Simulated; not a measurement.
# Geometry relaxation, with input and output: Hf4HS8 (part 1 of 3)

The run: geometry relaxation of Hf4HS8 (slab, 13 atoms in the cell). Method and program: DFT PBE+D3(BJ), scalar-relativistic, plane waves, PAW, PAW set soft_1, spin-polarised.

The input holds or restrains some coordinates. Forces given for the steps count only the free coordinates. Figures and captions count atoms from 1; the log counts them from 0 in places.

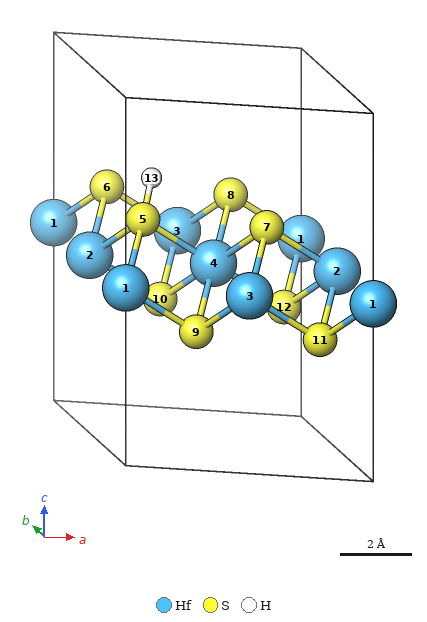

Figure 1. The input geometry (ball-and-stick view of the cell of the calculation, with the vacuum cut short, seen slightly off an axis; atoms are numbered from 1 in the order of the input). An atom can appear more than once, as a periodic image.

The input:
```yaml
crystal:
  lattice:
    - [7.2368784589, 0.0, 0.0]
    - [-3.6184392294, 6.2673205895, 0.0]
    - [0.0, 0.0, 18.4110910089]
  atoms:
    - { symbol: Hf, position: [0.0, 0.0, 0.2963184258] }
    - { symbol: Hf, position: [0.0, 0.5, 0.2963184258] }
    - { symbol: Hf, position: [0.5, 0.0, 0.2963184258] }
    - { symbol: Hf, position: [0.5, 0.5, 0.2963184258] }
    - { symbol: S, position: [0.1666666667, 0.3333333333, 0.3753765057] }
    - { symbol: S, position: [0.1666666667, 0.8333333333, 0.3753765057] }
    - { symbol: S, position: [0.6666666667, 0.3333333333, 0.3753765057] }
    - { symbol: S, position: [0.6666666667, 0.8333333333, 0.3753765057] }
    - { symbol: S, position: [0.3333333333, 0.1666666667, 0.2172603458] }
    - { symbol: S, position: [0.3333333333, 0.6666666667, 0.2172603458] }
    - { symbol: S, position: [0.8333333333, 0.1666666667, 0.2172603458] }
    - { symbol: S, position: [0.8333333333, 0.6666666667, 0.2172603458] }
    - { symbol: H, position: [0.25, 0.5, 0.4266383102], spin: 1.0 }
basis:
  ecutwfc: 420
kpoints:
  mp_grid: { grid: [6, 6, 1] }
hamiltonian:
  xc: pbe
  pseudopotentials: { kind: paw, paw: { folder: soft_1 } }
  dispersion: d3bj
scf:
  occupations: { method: gaussian, width: 0.05 }
output:
  forces: true
  eigenvalues: true
  populations: true
  write_density: true
  write_potential: true
  elf: true
  volumetric_format: npy
magnetization:
  spin_polarized: true
relax:
  adjacent_minimum: "off"
  f_tol: 0.025
  max_steps: 16
  constraints:
    - { sites: [0, 1, 2, 3, 4, 5, 6, 7, 8, 9, 10, 11] }
    - { sites: [12], fix: xy }
efield:
  axis: 3
  dipole_correction: true
  ramp_width: 0.04
```

Run on 4 threads of AMD EPYC (Zen 5), 32 GiB of memory available, shared host.

Launch command:
```bash
dft run input.yaml --threads 4 --pin off --max-ram 12288MiB --backend cpu --events-out ev --progress --plain --runs-dir out
```

The program's output:
```
Engine: dft, x86_64-unknown-linux-gnu
Pseudopotentials: kind: paw
Pseudopotential: Hf, paw, valence charge 26, recommended cutoff 420 eV (normal), [file]
Pseudopotential: S, paw, valence charge 6, recommended cutoff 420 eV (normal), [file]
Pseudopotential: H, paw, valence charge 1, recommended cutoff 420 eV (normal), [file]
Functional definition: PBE
  parameter kappa = 0.804
  parameter beta = 0.06672455060314922
  exchange = pbe_x(kappa = kappa, mu = beta*pi^2/3)
  correlation = pbe_c(beta = beta)
Crystal: 13 atoms, lattice volume = 835.050 Å³
Basis set: ecut = 420 eV, 16249 PW (Γ), exchange–correlation on 100×100×250 points (8 copies of the dense FFT grid, shifted against one another)
Bands: 93, of which v1, the nominal top of the filled ones, is band 77 counted from 1 (76 counted from 0)
Symmetry: 2 space group operations
k-points: 13 of 36 (time reversal used)
Non-local potential: Hf, projectors of the file, l = 0: 3, l = 1: 2, l = 2: 2, l = 3: 3
Non-local potential: S, projectors of the file, l = 0: 2, l = 1: 2, l = 2: 1
Non-local potential: H, projectors of the file, l = 0: 2, l = 1: 1
PAW form: soft (Blöchl's): semilocal exchange-correlation on the pseudo side does not see the compensation charge
PAW one-centre angular grid: Hf, 590 points (default); XC on 64 Gauss nodes
PAW one-centre angular grid: S, 110 points (default); XC on 64 Gauss nodes
PAW one-centre angular grid: H, 110 points (default); XC on 64 Gauss nodes
Initial density: superposition of atomic densities (neutral atoms: chi_scale 0, normalization atom)
Starting moments: Σ|m| = 1 μB on 1 of 13 sites
Initial wavefunctions: pseudopotential atomic-orbital guess
Functional: x = pbe(κ = 0.804, μ = 0.2195149727645171), c = pbe(β = 0.06672455060314922)
SCF iter   1: F=—  HF=-70144.140965 eV  |F-HF|=—  |Δ(HF+E_count)|=         —  Δρ=1.58e-2 (↑1.57e-2 ↓1.58e-2)  dr2=1.20e1  dr2_m=2.45e-1  M=0.288 μB ∫|m|=0.485 μB  β_m=0.30  ethr=3.10e-3  p=0.000 e·Å  D=1.48e-6 V/Å  ΔV_dip=-0.00 eV  dr2_dipole=1.57e-1  V_vac-E_F(+/−)=5.52/5.52 eV  ⟨swp⟩=8.1  Hψ=11149  notcnv=0  defer=28
efield: sawtooth ramp at fractional position 0.8019 (placed from the atoms, in the widest stretch of the axis that holds none; the zero of the levels goes with the place), width 0.0400; the density the first Hamiltonian is built on has a dipole p = 0.000 e·Å; the dipole correction subtracts the counter field D = 1.48e-6 V/Å, which shifts the + side's vacuum level by -0.00 eV against the − side's; the planar-averaged density in the ramp window peaks in size at 3.0e-6 e/Å³
preconditioner: auto → LDOS  [metal: Δε(μ)=0.004 eV  Ē_g=11.557 eV  σ=0.050 eV  W_gap=0.04  n_scr=138 (ndim 8)  ℏωp=14.1 eV  f_vac=0.651  D(μ)=6.02/eV (n_scr^D=24)]
spin=Collinear: LDOS preconditioning applied to the charge; magnetization (m = ρ↑ − ρ↓) channel mixes plain (no charge-response kernel on spin).
SCF iter   2: F=—  HF=-70141.977573 eV  |F-HF|=—  |Δ(HF+E_count)|=    2.16e0  Δρ=1.05e-2 (↑1.02e-2 ↓1.05e-2)  dr2=4.54e0  dr2_m=1.51e-1  M=0.257 μB ∫|m|=0.410 μB  β_m=0.30  ethr=3.10e-3  p=0.043 e·Å  D=9.29e-3 V/Å  ΔV_dip=-0.17 eV  dr2_dipole=8.64e-2  V_vac-E_F(+/−)=5.02/5.19 eV  ⟨swp⟩=2.7  Hψ=3657  notcnv=0  defer=267  κ⁻¹=1.0e0(r=1)
SCF iter   3: F=—  HF=-70141.116551 eV  |F-HF|=—  |Δ(HF+E_count)|=   8.61e-1  Δρ=5.89e-3 (↑5.61e-3 ↓5.89e-3)  dr2=7.71e-1  dr2_m=8.75e-2  M=0.244 μB ∫|m|=0.370 μB  β_m=0.30  ethr=2.97e-3  p=0.117 e·Å  D=2.54e-2 V/Å  ΔV_dip=-0.47 eV  dr2_dipole=1.82e-2  V_vac-E_F(+/−)=4.43/4.89 eV  ⟨swp⟩=3.1  Hψ=3958  notcnv=0  defer=269  κ⁻¹=1.3e-2(r=2)
SCF iter   4: F=—  HF=-70141.135879 eV  |F-HF|=—  |Δ(HF+E_count)|=   1.93e-2  Δρ=2.80e-3 (↑2.74e-3 ↓2.80e-3)  dr2=3.22e-2  dr2_m=5.07e-2  M=0.245 μB ∫|m|=0.344 μB  β_m=0.30  ethr=5.04e-4  p=0.179 e·Å  D=3.89e-2 V/Å  ΔV_dip=-0.72 eV  dr2_dipole=6.61e-4  V_vac-E_F(+/−)=4.32/5.04 eV  ⟨swp⟩=3.5  Hψ=4524  notcnv=0  defer=274  κ⁻¹=9.6e-4(r=3)
SCF iter   5: F=—  HF=-70141.177371 eV  |F-HF|=—  |Δ(HF+E_count)|=   4.15e-2  Δρ=2.18e-3 (↑2.12e-3 ↓2.18e-3)  dr2=1.49e-2  dr2_m=3.11e-2  M=0.230 μB ∫|m|=0.313 μB  β_m=0.30  ethr=2.11e-5  p=0.184 e·Å  D=3.98e-2 V/Å  ΔV_dip=-0.73 eV  dr2_dipole=1.74e-4  V_vac-E_F(+/−)=4.31/5.05 eV  ⟨swp⟩=2.5  Hψ=4386  notcnv=0  defer=274  κ⁻¹=7.1e-4(r=4)
SCF iter   6: F=—  HF=-70141.206576 eV  |F-HF|=—  |Δ(HF+E_count)|=   2.92e-2  Δρ=1.64e-3 (↑1.58e-3 ↓1.64e-3)  dr2=2.64e-3  dr2_m=1.93e-2  M=0.217 μB ∫|m|=0.287 μB  β_m=0.30  ethr=9.76e-6  p=0.186 e·Å  D=4.02e-2 V/Å  ΔV_dip=-0.74 eV  dr2_dipole=2.62e-5  V_vac-E_F(+/−)=4.33/5.07 eV  ⟨swp⟩=2.3  Hψ=4106  notcnv=0  defer=274  κ⁻¹=1.5e-4(r=5)
SCF iter   7: F=—  HF=-70141.222184 eV  |F-HF|=—  |Δ(HF+E_count)|=   1.56e-2  Δρ=1.29e-3 (↑1.24e-3 ↓1.29e-3)  dr2=7.87e-4  dr2_m=1.20e-2  M=0.204 μB ∫|m|=0.264 μB  β_m=0.89  ethr=1.72e-6  p=0.188 e·Å  D=4.07e-2 V/Å  ΔV_dip=-0.75 eV  dr2_dipole=8.53e-7  V_vac-E_F(+/−)=4.33/5.08 eV  ⟨swp⟩=3.0  Hψ=4299  notcnv=0  defer=272
Mixer restart at iter 7: flushing history
spin-set hold released at iteration 7 (site moments contracting): the magnetisation degrees of freedom join the quasi-Newton model from the next iteration; the mixer history was flushed
SCF iter   8: F=—  HF=-70141.242677 eV  |F-HF|=—  |Δ(HF+E_count)|=   2.05e-2  Δρ=5.40e-4 (↑4.89e-4 ↓5.40e-4)  dr2=6.34e-4  dr2_m=1.90e-3  M=0.166 μB ∫|m|=0.202 μB  β_m=0.39  ethr=5.14e-7  p=0.187 e·Å  D=4.06e-2 V/Å  ΔV_dip=-0.75 eV  dr2_dipole=2.61e-7  V_vac-E_F(+/−)=4.33/5.08 eV  ⟨swp⟩=4.1  Hψ=5601  notcnv=0  defer=272
density mixer auto → msr1: a metal under ldos (density of states about μ 0.45 of a free-electron gas's, 138 screened modes)
SCF iter   9: F=—  HF=-70141.246905 eV  |F-HF|=—  |Δ(HF+E_count)|=   4.23e-3  Δρ=1.92e-4 (↑1.92e-4 ↓1.87e-4)  dr2=2.93e-4  dr2_m=2.29e-4  M=0.129 μB ∫|m|=0.150 μB  β_m=0.70  ethr=4.14e-7  p=0.187 e·Å  D=4.06e-2 V/Å  ΔV_dip=-0.75 eV  dr2_dipole=7.51e-8  V_vac-E_F(+/−)=4.33/5.08 eV  ⟨swp⟩=4.0  Hψ=5588  notcnv=0  defer=272
SCF iter  10: F=—  HF=-70141.248101 eV  |F-HF|=—  |Δ(HF+E_count)|=   1.20e-3  Δρ=6.32e-5 (↑6.32e-5 ↓5.87e-5)  dr2=3.92e-5  dr2_m=2.44e-5  M=0.087 μB ∫|m|=0.099 μB  β_m=0.83  ethr=1.92e-7  p=0.187 e·Å  D=4.05e-2 V/Å  ΔV_dip=-0.75 eV  dr2_dipole=3.85e-8  V_vac-E_F(+/−)=4.34/5.08 eV  ⟨swp⟩=3.2  Hψ=5410  notcnv=0  defer=272
SCF iter  11: F=—  HF=-70141.248197 eV  |F-HF|=—  |Δ(HF+E_count)|=   9.66e-5  Δρ=4.53e-5 (↑4.53e-5 ↓3.90e-5)  dr2=8.36e-6  dr2_m=1.27e-5  M=0.065 μB ∫|m|=0.074 μB  β_m=0.92  ethr=1.02e-8  p=0.187 e·Å  D=4.05e-2 V/Å  ΔV_dip=-0.75 eV  dr2_dipole=1.35e-8  V_vac-E_F(+/−)=4.34/5.08 eV  ⟨swp⟩=27.4  Hψ=32500  notcnv=0
SCF iter  12: F=—  HF=-70141.248277 eV  |F-HF|=—  |Δ(HF+E_count)|=   7.98e-5  Δρ=2.93e-5 (↑2.52e-5 ↓2.93e-5)  dr2=6.27e-6  dr2_m=4.42e-6  M=0.038 μB ∫|m|=0.043 μB  β_m=0.82  ethr=5.47e-9  p=0.187 e·Å  D=4.05e-2 V/Å  ΔV_dip=-0.74 eV  dr2_dipole=8.43e-9  V_vac-E_F(+/−)=4.34/5.08 eV  ⟨swp⟩=17.3  Hψ=28756  notcnv=0
SCF iter  13: F=—  HF=-70141.248297 eV  |F-HF|=—  |Δ(HF+E_count)|=   1.97e-5  Δρ=1.75e-5 (↑1.51e-5 ↓1.75e-5)  dr2=2.06e-6  dr2_m=1.71e-6  M=0.023 μB ∫|m|=0.026 μB  β_m=0.91  ethr=4.10e-9  p=0.187 e·Å  D=4.05e-2 V/Å  ΔV_dip=-0.74 eV  dr2_dipole=7.11e-10  V_vac-E_F(+/−)=4.34/5.08 eV  ⟨swp⟩=15.6  Hψ=27656  notcnv=0
SCF iter  14: F=—  HF=-70141.248306 eV  |F-HF|=—  |Δ(HF+E_count)|=   8.93e-6  Δρ=1.05e-5 (↑9.64e-6 ↓1.05e-5)  dr2=1.58e-6  dr2_m=5.74e-7  M=0.014 μB ∫|m|=0.016 μB  β_m=0.93  ethr=1.35e-9  p=0.187 e·Å  D=4.05e-2 V/Å  ΔV_dip=-0.75 eV  dr2_dipole=8.36e-9  V_vac-E_F(+/−)=4.34/5.08 eV  ⟨swp⟩=14.5  Hψ=26698  notcnv=0
SCF iter  15: F=—  HF=-70141.248311 eV  |F-HF|=—  |Δ(HF+E_count)|=   4.68e-6  Δρ=3.86e-6 (↑3.74e-6 ↓3.86e-6)  dr2=5.55e-7  dr2_m=3.87e-8  M=0.004 μB ∫|m|=0.004 μB  β_m=0.84  ethr=1.04e-9  p=0.187 e·Å  D=4.05e-2 V/Å  ΔV_dip=-0.74 eV  dr2_dipole=2.31e-10  V_vac-E_F(+/−)=4.34/5.08 eV  ⟨swp⟩=15.2  Hψ=26473  notcnv=0
SCF iter  16: F=-70141.248311 eV  HF=-70141.248311 eV  |F-HF|=4.67e-8  |Δ(HF+E_count)|=   2.86e-7  Δρ=1.51e-6 (↑1.51e-6 ↓1.50e-6)  dr2=7.90e-8  dr2_m=6.23e-9  M=0.001 μB ∫|m|=0.001 μB  ethr=3.63e-10  p=0.187 e·Å  D=4.05e-2 V/Å  ΔV_dip=-0.75 eV  dr2_dipole=1.89e-11  V_vac-E_F(+/−)=4.34/5.08 eV  ⟨swp⟩=12.8  Hψ=21760  notcnv=0
WARN: the starting moments were not kept: the SCF closed with an absolute magnetisation of 1.2e-3 μB, where they sum to 1 μB in size (1 site). That is at most 0.1 of that sum. Measured as dr2_m measures the in/out step, that magnetisation stands 5.0e-8 eV from none, at or under the dr2_threshold of 1.6e-5 eV: it is no larger than a step whose dr2_m would equal this threshold. The system may hold no moment; this SCF shows only that its start led to no more than that. To try another start: raise the starting moments (crystal.atoms[].spin, magnetization.per_species, magnetization.initial_magnetization, or on a non-collinear deck that types none of these the spinor_matrix: blocks that start its atoms; where the total moment is fixed, keep their sum and leave initial_magnetization as it is; typed ones take the place of any that the run laid by itself, positive ones on a crystal's lanthanoids without a Hubbard term where scf.initial_density.shell_occupations: [] is typed) or, if the notice of its spin-set hold's release reads "site moments contracting" or "site moments show no strong build", lengthen the hold (scf.mixing.spin_hold: { on: { confirm: 4 } }). Each may lead to a state that holds a moment. A second SCF, from the converged charge density, with the starting moments and any scf.initial_density.shell_occupations laid on it anew, would have followed, and was not run: the deck does not ask for one (magnetization.retry_lost_moments is false, the default). To let it run, set magnetization.retry_lost_moments: true and run the deck again, where that key's refused combinations let it; where memory then withholds it, that run's warning says so.
SCF 1 converged in 16 iterations: F = -70141.248311 eV  dr2 = 7.90e-8
  greatest PAW one-centre occupation: 0.999 electrons in one spin orbital (limit 2), on the Hf atom at site 2 (counted from 0), in its partial waves of l = 0
relax step   1: F+E_penalty+E_count = -70141.24831085 eV  Δ(F+E_penalty+E_count) = +0.000e0 eV  max|allowed force component| = 1.646e-1 eV/Å  Δτ_max = 0.0000 Å  (16 SCF iters, dr2 threshold 1.56e-5 eV, accepted)
Initial density: handed on by an earlier stage of this run
Starting moments: Σ|m| = 1 μB on 1 of 13 sites; this step starts from the density that it was given
Initial wavefunctions: those handed on with the density
iter 1 solved again at ethr=7.89e-8 eV; its pass at ethr=3.10e-3 eV (dr2=1.21e-4 eV) is discarded
```

Time and hardware: the PBE+D3(BJ) relaxation behind this (13 atoms in its input) took 2.2 min of wall time on 4 threads of AMD EPYC 9R45 (Zen 5). The machine was shared, so the time is rough. The program was a development build.
